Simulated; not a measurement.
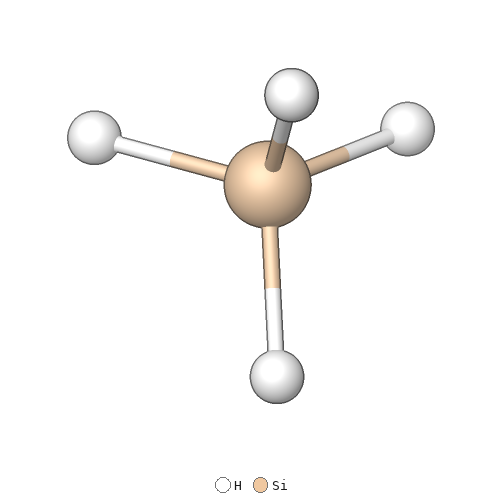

Ball-and-stick drawing of a structure.

The computed structure is the end point of a PBE0-D4/def2-TZVP optimisation.

Identify the structure.

The molecule is SiH4. The point group is Td. Coordination: 1 Si tetrahedral.

Run time: the PBE0-D4/def2-TZVP relaxation behind this (5 atoms in its input) took 1.2 s on 2 threads of Arm Neoverse V2. The host was shared with other jobs. The program was a development build.
